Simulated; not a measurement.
# 2H-WS₂ 3 layers, 2H (AA'): electron bands in an electric field

2H-WS₂ 3 layers, 2H (AA'); a = 3.156 Å in the plane. Computed with PBE (a plane-wave cutoff of 420 eV and 18 × 18 × 1 k-points). The field stands at right angles to the layer. Each panel has its zero at its own valence-band top.

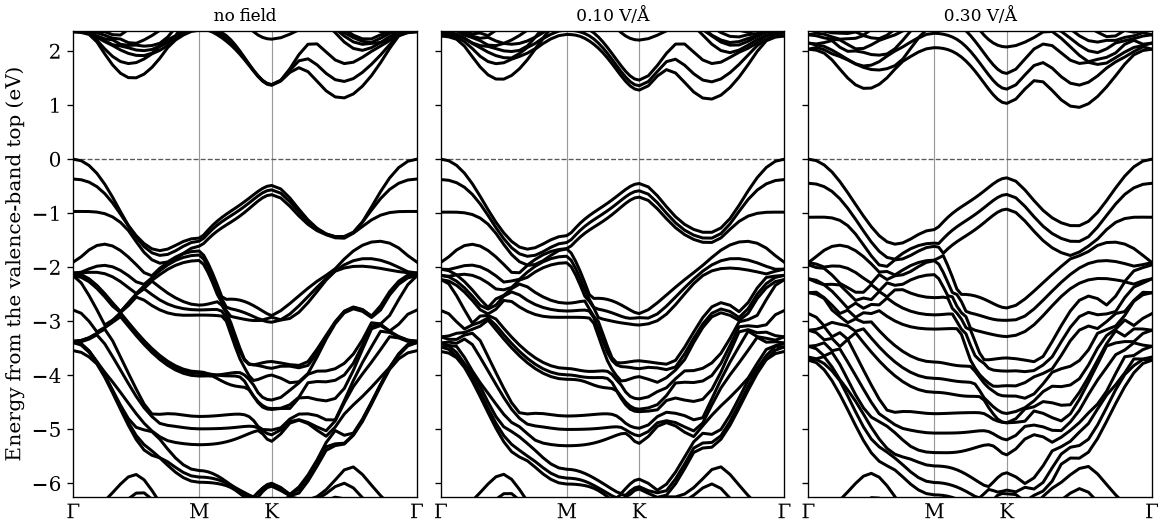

| field | gap on the path (eV) | smallest vertical gap (eV) | valence top | conduction bottom |
| --- | --- | --- | --- | --- |
| no field | 1.13 | 1.85 | Γ | between K and Γ (about 50 % of the way from K) |
| 0.10 V/Å | 1.11 | 1.73 | Γ | between K and Γ (about 50 % of the way from K) |
| 0.30 V/Å | 0.96 | 1.38 | Γ | between K and Γ (about 50 % of the way from K) |

The gap on this path is largest with no field, 1.13 eV, and smallest with 0.30 V/Å, 0.96 eV. Gaps from PBE tend to fall short of measured ones, often by a third or more. Spin–orbit coupling is left out.

What the underlying runs cost (PBE-D3(BJ), WS2, 9 atoms, k-mesh 18×18×1, cutoff 420 eV), all on 4 threads of Intel Xeon at 2.50GHz (Skylake/Cascade Lake), shared host:

| run | runs | wall time |
| --- | --- | --- |
| SCF, bands and DOS | 1 | 58 s |
| SCF and bands | 2 | 55 to 60 s each |
